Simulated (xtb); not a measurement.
# Frequency calculation, with input and output: C2H8FSi2 (charge +1) (part 1 of 2)

C2H8FSi2, charge +1, SMILES C[Si+]([SiH3])CF, computed with GFN2-xTB (xtb 6.7.1).

The geometry was optimised with GFN2-xTB.

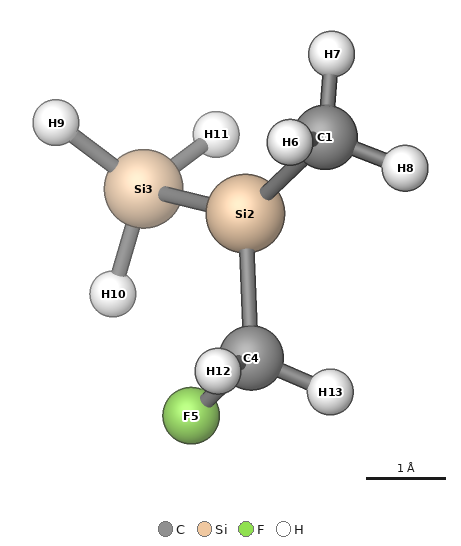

The input geometry (ball-and-stick view, seen at a tilt; atoms are numbered from 1 in the order of the input). Bond lengths as drawn: C–F 1.38 Å, C–H 1.09 Å, C–Si 1.89 to 1.93 Å, H–Si 1.46 to 1.47 Å and Si–Si 2.40 Å.

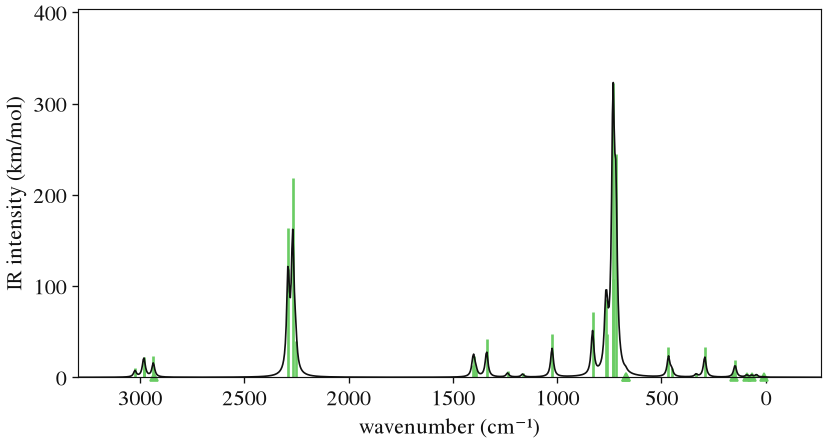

Harmonic infrared spectrum, unscaled: sticks (degenerate modes added up, dark ones marked on the axis) with a Lorentzian envelope of 16 cm⁻¹ full width, scaled to the tallest stick. 33 modes from 10 to 3024 cm⁻¹, none imaginary. The strongest line is at 732 cm⁻¹ (323 km/mol).

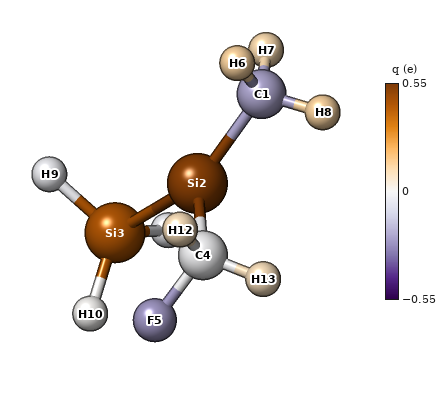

Mulliken charges, as the colour of each atom (ball-and-stick view, seen at a tilt; atoms are numbered from 1 in the order of the input). By element: C −0.23 to −0.01, Si +0.44 to +0.52, F −0.25 and H −0.03 to +0.14 e.

The input that produced these results follows, with the program's output.

**Input file (start.xyz)**
```
13

C     -1.630786     0.229676     1.258818
Si    -0.071645     0.092407     0.193495
Si     2.200386     0.850851     0.099580
C     -0.563034    -1.037712    -1.286603
F      0.538197    -1.128503    -2.108396
H     -2.443014     0.713705     0.711361
H     -1.467685     0.806897     2.167734
H     -1.996422    -0.754927     1.560351
H      2.073162     2.304256    -0.041866
H      2.805201     0.181522    -1.051641
H      2.756128     0.442623     1.393174
H     -1.378523    -0.639390    -1.899198
H     -0.821976    -2.061396    -0.996829
```

**File xcontrol**
```
$chrg 1
$spin 0
$symmetry
   desy=0.01
$end
```

Launch command:
```bash
xtb start.xyz --hess --input xcontrol > out.txt
```

**What the program printed**
```
* xtb version 6.7.1
   ID    Z sym.   atoms
    1    6 C      1, 4
    2   14 Si     2, 3
    3    9 F      5
    4    1 H      6-13

           -------------------------------------------------
          |                Calculation Setup                |
           -------------------------------------------------

          program call               : xtb start.xyz --hess --input xcontrol
          coordinate file            : start.xyz
          omp threads                :                     1

           -------------------------------------------------
          |                 G F N 2 - x T B                 |
           -------------------------------------------------

      * Hamiltonian:
        H0-scaling (s, p, d)           1.850000    2.230000    2.230000
        zeta-weighting                 0.500000
      * Dispersion:
        s8                             2.700000
        a1                             0.520000
        a2                             5.000000
        s9                             5.000000
      * Repulsion:
        kExp                           1.500000    1.000000
        rExp                           1.000000
      * Coulomb:
        alpha                          2.000000
        third order                    shell-resolved
        anisotropic                    true
        a3                             3.000000
        a5                             4.000000
        cn-shift                       1.200000
        cn-exp                         4.000000
        max-rad                        5.000000

          ...................................................
          :                      SETUP                      :
          :.................................................:
          :  # basis functions                  40          :
          :  # atomic orbitals                  38          :
          :  # shells                           20          :
          :  # electrons                        30          :
          :  max. iterations                   250          :
          :  Hamiltonian                  GFN2-xTB          :
          :  restarted?                      false          :
          :  GBSA solvation                  false          :
          :  PC potential                    false          :
          :  electronic temp.          300.0000000     K    :
          :  accuracy                    1.0000000          :
          :  -> integral cutoff          0.2500000E+02      :
          :  -> integral neglect         0.1000000E-07      :
          :  -> SCF convergence          0.1000000E-05 Eh   :
          :  -> wf. convergence          0.1000000E-03 e    :
          :  Broyden damping             0.4000000          :
          :  net charge                          1          :
          :  unpaired electrons                  0          :
          ...................................................

 iter      E             dE          RMSdq      gap      omega  full diag
   1    -16.1413725 -0.161414E+02  0.730E+00    3.06       0.0  T
   2    -16.2339094 -0.925369E-01  0.695E+00    2.39       1.0  T
   3    -16.2414624 -0.755308E-02  0.479E+00    2.63       1.0  T
   4    -16.2265953  0.148671E-01  0.247E+00    2.33       1.0  T
   5    -16.2438179 -0.172226E-01  0.863E-01    2.73       1.0  T
   6    -16.2439798 -0.161886E-03  0.461E-01    2.75       1.0  T
   7    -16.2440184 -0.386163E-04  0.208E-01    2.78       1.0  T
   8    -16.2440001  0.183169E-04  0.122E-01    2.80       1.0  T
   9    -16.2440529 -0.528195E-04  0.584E-02    2.78       1.0  T
  10    -16.2440636 -0.106750E-04  0.256E-02    2.76       1.1  T
  11    -16.2440668 -0.313598E-05  0.109E-02    2.77       2.5  T
  12    -16.2440674 -0.649134E-06  0.324E-03    2.77       8.6  T
  13    -16.2440675 -0.925868E-07  0.648E-04    2.77      42.8  T
  14    -16.2440675 -0.438600E-09  0.240E-04    2.77     115.6  T

   *** convergence criteria satisfied after 14 iterations ***

         #    Occupation            Energy/Eh            Energy/eV
      -------------------------------------------------------------
         1        2.0000           -0.9671600             -26.3178
       ...           ...                  ...                  ...
         9        2.0000           -0.6467231             -17.5982
        10        2.0000           -0.6457456             -17.5716
        11        2.0000           -0.6026328             -16.3985
        12        2.0000           -0.6003433             -16.3362
        13        2.0000           -0.5966887             -16.2367
        14        2.0000           -0.5916267             -16.0990
        15        2.0000           -0.5667214             -15.4213 (HOMO)
        16                         -0.4650699             -12.6552 (LUMO)
        17                         -0.4087439             -11.1225
        18                         -0.3886637             -10.5761
        19                         -0.3600213              -9.7967
        20                         -0.3347279              -9.1084
       ...                                ...                  ...
        38                          0.5858726              15.9424
      -------------------------------------------------------------
                  HL-Gap            0.1016515 Eh            2.7661 eV
             Fermi-level           -0.5158956 Eh          -14.0382 eV

 SCC (total)                   0 d,  0 h,  0 min,  0.016 sec
 SCC setup                      ...        0 min,  0.000 sec (  1.173%)
 Dispersion                     ...        0 min,  0.000 sec (  0.745%)
 classical contributions        ...        0 min,  0.000 sec (  0.274%)
 integral evaluation            ...        0 min,  0.003 sec ( 21.916%)
 iterations                     ...        0 min,  0.008 sec ( 49.592%)
 molecular gradient             ...        0 min,  0.004 sec ( 25.283%)
 printout                       ...        0 min,  0.000 sec (  0.813%)

         :::::::::::::::::::::::::::::::::::::::::::::::::::::
         ::                     SUMMARY                     ::
         :::::::::::::::::::::::::::::::::::::::::::::::::::::
         :: total energy             -16.100030328902 Eh    ::
         :: gradient norm              0.000024380536 Eh/a0 ::
         :: HOMO-LUMO gap              2.766076760418 eV    ::
         ::.................................................::
         :: SCC energy               -16.244042906668 Eh    ::
         :: -> isotropic ES            0.122048737340 Eh    ::
         :: -> anisotropic ES         -0.016918996218 Eh    ::
         :: -> anisotropic XC         -0.008973421396 Eh    ::
         :: -> dispersion             -0.006808747114 Eh    ::
         :: repulsion energy           0.144012577767 Eh    ::
         :: add. restraining           0.000000000000 Eh    ::
         :: total charge               1.000000000000 e     ::
         :::::::::::::::::::::::::::::::::::::::::::::::::::::

           -------------------------------------------------
          |                Numerical Hessian                |
           -------------------------------------------------
step length          :   0.00500
SCC accuracy         :   0.30000
Hessian scale factor :   1.00000
frozen atoms in %    :   0.00000    0
RMS gradient         :   0.00002
estimated CPU  time      0.02 min

writing file <hessian>.

 projected vibrational frequencies (cm⁻¹)
eigval :       -0.00    -0.00    -0.00     0.00     0.00     0.00
eigval :       10.16    44.46    67.17    91.00   146.91   154.05
eigval :      292.27   334.03   451.05   466.18   670.59   671.80
eigval :      718.32   731.61   734.10   760.74   767.19   830.34
eigval :     1024.47  1165.68  1237.63  1338.12  1389.76  1399.79
eigval :     1404.21  2254.02  2267.68  2289.97  2930.86  2935.92
eigval :     2979.07  2982.16  3023.74
           -------------------------------------------------
          |                Property Printout                |
           -------------------------------------------------

    * Orbital Energies and Occupations
```

The xtb run behind this (13 atoms in its input) needed 1.3 s on one thread of Intel Xeon at 2.5 GHz (Skylake/Cascade Lake). The host was shared, so the time is rough.
